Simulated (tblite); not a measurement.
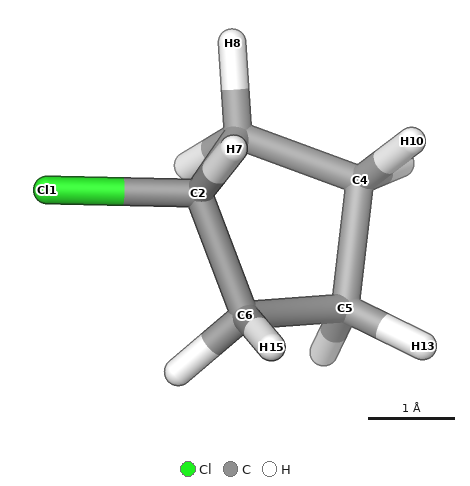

**Figure 1.** The structure as given in the input (stick view, seen at a tilt; atoms are numbered from 1 in the order of the input). Bond lengths as drawn: C–C 1.52 to 1.54 Å, C–Cl 1.78 Å and C–H 1.09 Å.

**Run report: C5H9Cl, saddle-point search**

C5H9Cl, SMILES ClC1CCCC1, computed with GFN2-xTB saddle search (eigenvector following) and harmonic vibrations, gas phase (tblite 0.8.0).

Input:
```
{"job": {"xc": "GFN2-xTB", "basis": "xTB", "kind": "saddle"}, "charge": 0, "multiplicity": 1}
Cl    -1.955546     1.797878    -1.026426
C     -0.790957     0.932259     0.006806
C      0.627164     0.945773    -0.548634
C      1.266436    -0.154642     0.291541
C      0.225317    -1.276398     0.225577
C     -1.135013    -0.555459     0.151617
H     -0.814026     1.440476     0.973646
H      1.109295     1.916246    -0.450220
H      0.621843     0.658626    -1.601332
H      1.374807     0.193920     1.320291
H      2.242677    -0.463931    -0.074870
H      0.384272    -1.870846    -0.674176
H      0.291369    -1.942389     1.083888
H     -1.705491    -0.886496    -0.715442
H     -1.742148    -0.735017     1.037733
```

The first line tells a small driver script what to run in tblite; the rest is the geometry in Å.

Hardware: 1 CPU thread, shared host.

Launch command:
```bash
OMP_NUM_THREADS=1 python <driver script> task.json out
```

Log:
```
step      E/eV     max force
  0    -540.43351   0.0533
  1    -540.44379   0.0942
  2    -540.44402   0.0644
  3    -540.44403   0.0340
  4    -540.44382   0.0424
  5    -540.44366   0.0390
  6    -540.44358   0.0188
  7    -540.44338   0.0350
  8    -540.44324   0.0368
  9    -540.44310   0.0377
 10    -540.44298   0.0373
 11    -540.44294   0.0177
 12    -540.44279   0.0352
 13    -540.44273   0.0333
 14    -540.44270   0.0340
 15    -540.44270   0.0360
 16    -540.44276   0.0158
 17    -540.44273   0.0318
 18    -540.44279   0.0344
 19    -540.44288   0.0357
 20    -540.44287   0.0024
lowest wavenumbers (cm-1): -21.5 146.1 251.9 361.3 465.7 620.0
```

Trajectory as extended XYZ (Å, eV, eV/Å), 12 frames, from step=0 to step=20:
```
15
Properties=species:S:1:pos:R:3:forces:R:3 step=0 energy=-540.43351
Cl   -1.9555    1.7979   -1.0264    0.0120  -0.0060  -0.0360
C    -0.7910    0.9323    0.0068   -0.0100   0.0010  -0.0030
C     0.6272    0.9458   -0.5486    0.0010   0.0080   0.0130
C     1.2664   -0.1546    0.2915    0.0040  -0.0080  -0.0090
C     0.2253   -1.2764    0.2256    0.0030  -0.0030   0.0060
C    -1.1350   -0.5555    0.1516    0.0010   0.0030   0.0040
H    -0.8140    1.4405    0.9736   -0.0470   0.0030   0.0000
H     1.1093    1.9162   -0.4502    0.0110   0.0000   0.0300
H     0.6218    0.6586   -1.6013   -0.0170   0.0320   0.0120
H     1.3748    0.1939    1.3203    0.0500  -0.0160  -0.0090
H     2.2427   -0.4639   -0.0749    0.0010  -0.0040  -0.0350
H     0.3843   -1.8708   -0.6742   -0.0010  -0.0090   0.0120
H     0.2914   -1.9424    1.0839   -0.0140   0.0010   0.0080
H    -1.7055   -0.8865   -0.7154    0.0030  -0.0220   0.0040
H    -1.7421   -0.7350    1.0377    0.0030   0.0210   0.0000
15
Properties=species:S:1:pos:R:3:forces:R:3 step=1 energy=-540.44379
Cl   -1.9447    1.7855   -1.0614    0.0060  -0.0060   0.0030
C    -0.8016    0.9317    0.0090   -0.0020   0.0060   0.0010
C     0.6242    0.9633   -0.5263    0.0200   0.0040  -0.0030
C     1.2788   -0.1657    0.2652    0.0460  -0.0030   0.0210
C     0.2211   -1.2773    0.2504    0.0170  -0.0270   0.0050
C    -1.1379   -0.5576    0.1423    0.0000  -0.0110  -0.0020
H    -0.8613    1.4392    0.9751   -0.0040  -0.0040  -0.0200
H     1.1057    1.9298   -0.3815   -0.0140  -0.0290  -0.0010
H     0.6213    0.7268   -1.5924    0.0040   0.0140   0.0410
H     1.4657    0.1661    1.2908   -0.0070  -0.0330  -0.0880
H     2.2260   -0.4875   -0.1699   -0.0740   0.0250   0.0330
H     0.3736   -1.9233   -0.6159   -0.0070   0.0310   0.0470
H     0.2805   -1.8987    1.1442   -0.0020   0.0280  -0.0420
H    -1.6817   -0.8934   -0.7406    0.0060   0.0030   0.0150
H    -1.7698   -0.7387    1.0109    0.0110   0.0010  -0.0090
15
Properties=species:S:1:pos:R:3:forces:R:3 step=3 energy=-540.44403
Cl   -1.9523    1.8085   -1.0226    0.0030  -0.0040   0.0020
C    -0.8035    0.9291    0.0200   -0.0040  -0.0030   0.0020
C     0.6182    0.9689   -0.5242    0.0010   0.0000   0.0030
C     1.2842   -0.1684    0.2454    0.0120  -0.0080   0.0060
C     0.2188   -1.2746    0.2801    0.0000  -0.0150  -0.0040
C    -1.1383   -0.5616    0.1163   -0.0080  -0.0120  -0.0010
H    -0.8566    1.4121    0.9985    0.0000  -0.0020  -0.0060
H     1.0998    1.9326   -0.3686    0.0000   0.0000  -0.0010
H     0.6069    0.7503   -1.5928    0.0000  -0.0010   0.0040
H     1.5180    0.1635    1.2589   -0.0070  -0.0100  -0.0220
H     2.2081   -0.5008   -0.2256   -0.0180   0.0070   0.0130
H     0.3769   -1.9738   -0.5415   -0.0060   0.0170   0.0240
H     0.2666   -1.8402    1.2103   -0.0030   0.0190  -0.0280
H    -1.6323   -0.8840   -0.8011    0.0130   0.0080   0.0250
H    -1.8144   -0.7616    0.9469    0.0180   0.0030  -0.0180
15
Properties=species:S:1:pos:R:3:forces:R:3 step=5 energy=-540.44366
Cl   -1.9614    1.8326   -0.9768    0.0020  -0.0030   0.0030
C    -0.8045    0.9257    0.0320   -0.0030  -0.0010   0.0020
C     0.6117    0.9728   -0.5246    0.0030   0.0000   0.0030
C     1.2883   -0.1705    0.2284    0.0220  -0.0070   0.0070
C     0.2158   -1.2705    0.3075    0.0010  -0.0050  -0.0040
C    -1.1372   -0.5655    0.0895   -0.0070  -0.0110  -0.0010
H    -0.8469    1.3816    1.0240    0.0000  -0.0020  -0.0060
H     1.0945    1.9353   -0.3648   -0.0010  -0.0020  -0.0010
H     0.5894    0.7648   -1.5952    0.0000   0.0000   0.0050
H     1.5621    0.1636    1.2313   -0.0130  -0.0140  -0.0340
H     2.1925   -0.5137   -0.2730   -0.0260   0.0120   0.0210
H     0.3798   -2.0179   -0.4685   -0.0040   0.0100   0.0150
H     0.2497   -1.7807    1.2696   -0.0020   0.0140  -0.0180
H    -1.5798   -0.8725   -0.8592    0.0110   0.0080   0.0250
H    -1.8540   -0.7852    0.8798    0.0170   0.0030  -0.0160
15
Properties=species:S:1:pos:R:3:forces:R:3 step=7 energy=-540.44338
Cl   -1.9697    1.8524   -0.9351    0.0030  -0.0030   0.0020
C    -0.8061    0.9218    0.0430   -0.0040  -0.0030   0.0010
C     0.6058    0.9777   -0.5232    0.0010  -0.0010   0.0020
C     1.2919   -0.1744    0.2091    0.0040  -0.0070   0.0060
C     0.2123   -1.2657    0.3341    0.0000  -0.0180   0.0020
C    -1.1348   -0.5696    0.0633   -0.0080  -0.0120  -0.0020
H    -0.8407    1.3515    1.0469    0.0000  -0.0020  -0.0060
H     1.0895    1.9382   -0.3547    0.0000  -0.0010   0.0000
H     0.5741    0.7851   -1.5964    0.0000   0.0000   0.0030
H     1.6061    0.1585    1.1996   -0.0050  -0.0060  -0.0140
H     2.1737   -0.5279   -0.3227   -0.0120   0.0040   0.0070
H     0.3800   -2.0615   -0.3917   -0.0050   0.0250   0.0230
H     0.2317   -1.7158    1.3268   -0.0020   0.0140  -0.0320
H    -1.5263   -0.8618   -0.9123    0.0090   0.0060   0.0250
H    -1.8878   -0.8085    0.8133    0.0180   0.0040  -0.0160
15
Properties=species:S:1:pos:R:3:forces:R:3 step=9 energy=-540.44310
Cl   -1.9765    1.8657   -0.9038    0.0010  -0.0010   0.0000
C    -0.8094    0.9170    0.0517   -0.0020  -0.0030   0.0000
C     0.6007    0.9844   -0.5177    0.0030  -0.0020   0.0020
C     1.2957   -0.1803    0.1885    0.0070  -0.0080   0.0070
C     0.2079   -1.2595    0.3614    0.0030  -0.0180   0.0020
C    -1.1317   -0.5743    0.0390   -0.0040  -0.0110  -0.0010
H    -0.8423    1.3234    1.0653    0.0000  -0.0010  -0.0040
H     1.0843    1.9421   -0.3335   -0.0010  -0.0020   0.0000
H     0.5635    0.8135   -1.5945    0.0010   0.0000   0.0050
H     1.6582    0.1469    1.1642   -0.0070  -0.0080  -0.0180
H     2.1491   -0.5461   -0.3804   -0.0160   0.0060   0.0110
H     0.3778   -2.0997   -0.3119   -0.0050   0.0270   0.0220
H     0.2126   -1.6479    1.3802   -0.0010   0.0140  -0.0350
H    -1.4737   -0.8548   -0.9584    0.0060   0.0040   0.0210
H    -1.9160   -0.8302    0.7499    0.0150   0.0030  -0.0110
15
Properties=species:S:1:pos:R:3:forces:R:3 step=10 energy=-540.44298
Cl   -1.9794    1.8702   -0.8918    0.0000   0.0000  -0.0010
C    -0.8115    0.9143    0.0553   -0.0010  -0.0030  -0.0010
C     0.5985    0.9883   -0.5137    0.0050  -0.0020   0.0010
C     1.2974   -0.1840    0.1776    0.0090  -0.0070   0.0080
C     0.2056   -1.2561    0.3748    0.0050  -0.0180   0.0030
C    -1.1299   -0.5769    0.0276   -0.0020  -0.0100   0.0000
H    -0.8455    1.3103    1.0729    0.0000   0.0000  -0.0030
H     1.0817    1.9441   -0.3193   -0.0010  -0.0040  -0.0010
H     0.5599    0.8305   -1.5924    0.0010   0.0000   0.0070
H     1.6857    0.1386    1.1450   -0.0080  -0.0090  -0.0220
H     2.1347   -0.5562   -0.4111   -0.0200   0.0080   0.0140
H     0.3760   -2.1171   -0.2712   -0.0040   0.0270   0.0210
H     0.2030   -1.6127    1.4052   -0.0010   0.0130  -0.0350
H    -1.4483   -0.8526   -0.9789    0.0050   0.0040   0.0170
H    -1.9280   -0.8406    0.7199    0.0120   0.0030  -0.0080
15
Properties=species:S:1:pos:R:3:forces:R:3 step=12 energy=-540.44279
Cl   -1.9842    1.8750   -0.8759    0.0010  -0.0010   0.0000
C    -0.8166    0.9089    0.0608   -0.0010  -0.0030  -0.0010
C     0.5951    0.9969   -0.5027    0.0050  -0.0020   0.0000
C     1.3005   -0.1928    0.1549    0.0100  -0.0070   0.0070
C     0.2012   -1.2484    0.4007    0.0050  -0.0160   0.0060
C    -1.1259   -0.5825    0.0068   -0.0020  -0.0100  -0.0010
H    -0.8568    1.2868    1.0850    0.0000  -0.0010  -0.0030
H     1.0769    1.9480   -0.2832   -0.0020  -0.0050  -0.0010
H     0.5566    0.8697   -1.5856    0.0010   0.0010   0.0070
H     1.7428    0.1165    1.1030   -0.0100  -0.0090  -0.0220
H     2.1011   -0.5774   -0.4755   -0.0190   0.0070   0.0150
H     0.3719   -2.1484   -0.1894   -0.0040   0.0290   0.0180
H     0.1851   -1.5409    1.4512    0.0000   0.0090  -0.0340
H    -1.4000   -0.8508   -1.0148    0.0040   0.0030   0.0170
H    -1.9478   -0.8605    0.6647    0.0120   0.0030  -0.0080
15
Properties=species:S:1:pos:R:3:forces:R:3 step=14 energy=-540.44270
Cl   -1.9880    1.8758   -0.8679    0.0000   0.0000   0.0000
C    -0.8224    0.9030    0.0642    0.0010  -0.0020  -0.0020
C     0.5927    1.0061   -0.4894    0.0070  -0.0010  -0.0010
C     1.3029   -0.2028    0.1315    0.0130  -0.0060   0.0070
C     0.1971   -1.2397    0.4261    0.0070  -0.0150   0.0060
C    -1.1212   -0.5887   -0.0118    0.0000  -0.0080   0.0000
H    -0.8726    1.2657    1.0935    0.0000  -0.0010  -0.0030
H     1.0725    1.9509   -0.2397   -0.0030  -0.0080  -0.0020
H     0.5574    0.9139   -1.5759    0.0010   0.0010   0.0110
H     1.8007    0.0896    1.0569   -0.0120  -0.0090  -0.0250
H     2.0620   -0.6002   -0.5414   -0.0220   0.0100   0.0180
H     0.3672   -2.1740   -0.1080   -0.0030   0.0270   0.0160
H     0.1690   -1.4685    1.4922    0.0010   0.0080  -0.0330
H    -1.3540   -0.8522   -1.0447    0.0020   0.0020   0.0120
H    -1.9632   -0.8790    0.6144    0.0090   0.0020  -0.0050
15
Properties=species:S:1:pos:R:3:forces:R:3 step=16 energy=-540.44276
Cl   -1.9876    1.8749   -0.8701    0.0000   0.0000   0.0000
C    -0.8226    0.9030    0.0638    0.0000  -0.0010  -0.0010
C     0.5929    1.0063   -0.4887    0.0030   0.0000  -0.0010
C     1.3029   -0.2030    0.1314    0.0070  -0.0030   0.0020
C     0.1973   -1.2397    0.4257    0.0030  -0.0060   0.0040
C    -1.1213   -0.5888   -0.0113    0.0000  -0.0040   0.0000
H    -0.8738    1.2666    1.0927    0.0000  -0.0010  -0.0010
H     1.0724    1.9509   -0.2381   -0.0020  -0.0040  -0.0010
H     0.5585    0.9148   -1.5752    0.0010   0.0000   0.0060
H     1.8011    0.0885    1.0564   -0.0070  -0.0040  -0.0130
H     2.0610   -0.6001   -0.5418   -0.0100   0.0040   0.0090
H     0.3674   -2.1733   -0.1085   -0.0020   0.0140   0.0070
H     0.1694   -1.4687    1.4912    0.0010   0.0030  -0.0150
H    -1.3553   -0.8528   -1.0436    0.0010   0.0010   0.0060
H    -1.9624   -0.8787    0.6161    0.0040   0.0010  -0.0030
15
Properties=species:S:1:pos:R:3:forces:R:3 step=18 energy=-540.44279
Cl   -1.9841    1.8749   -0.8763    0.0000   0.0000   0.0000
C    -0.8166    0.9089    0.0608    0.0000  -0.0030  -0.0020
C     0.5951    0.9969   -0.5026    0.0050  -0.0020   0.0000
C     1.3006   -0.1928    0.1550    0.0110  -0.0080   0.0050
C     0.2012   -1.2485    0.4005    0.0050  -0.0150   0.0080
C    -1.1259   -0.5826    0.0068   -0.0010  -0.0090  -0.0010
H    -0.8571    1.2870    1.0849    0.0000  -0.0010  -0.0030
H     1.0768    1.9481   -0.2830   -0.0020  -0.0050  -0.0010
H     0.5567    0.8697   -1.5854    0.0010   0.0010   0.0080
H     1.7431    0.1162    1.1031   -0.0120  -0.0080  -0.0230
H     2.1010   -0.5772   -0.4757   -0.0190   0.0070   0.0150
H     0.3720   -2.1486   -0.1895   -0.0040   0.0290   0.0180
H     0.1850   -1.5407    1.4510    0.0010   0.0080  -0.0330
H    -1.4004   -0.8508   -1.0146    0.0040   0.0030   0.0150
H    -1.9475   -0.8605    0.6650    0.0110   0.0030  -0.0080
15
Properties=species:S:1:pos:R:3:forces:R:3 step=20 energy=-540.44287
Cl   -1.9838    1.8739   -0.8782    0.0000   0.0000   0.0000
C    -0.8168    0.9088    0.0603   -0.0010   0.0000   0.0000
C     0.5953    0.9970   -0.5020   -0.0010   0.0000   0.0000
C     1.3004   -0.1931    0.1548   -0.0010  -0.0010  -0.0010
C     0.2013   -1.2482    0.4003   -0.0010   0.0000   0.0010
C    -1.1258   -0.5827    0.0073   -0.0010  -0.0010   0.0000
H    -0.8581    1.2876    1.0841    0.0000   0.0000   0.0000
H     1.0770    1.9478   -0.2812    0.0010   0.0020   0.0010
H     0.5578    0.8709   -1.5847    0.0000   0.0000  -0.0020
H     1.7432    0.1150    1.1020    0.0000   0.0010   0.0020
H     2.0996   -0.5775   -0.4760    0.0020  -0.0010  -0.0010
H     0.3719   -2.1473   -0.1895   -0.0010   0.0020   0.0000
H     0.1855   -1.5405    1.4498    0.0000  -0.0010  -0.0010
H    -1.4009   -0.8515   -1.0132    0.0000   0.0000   0.0020
H    -1.9465   -0.8602    0.6662    0.0020   0.0010  -0.0010
```

Key numbers:

| quantity | value |
| --- | --- |
| outcome | converged |
| total energy | −540.4429 eV |
| point group | C1 |
| wall time | 3.9 s |
| peak memory | 0.19 GiB |

Hardware used: one thread of Arm Neoverse N1. The machine was shared with other jobs.
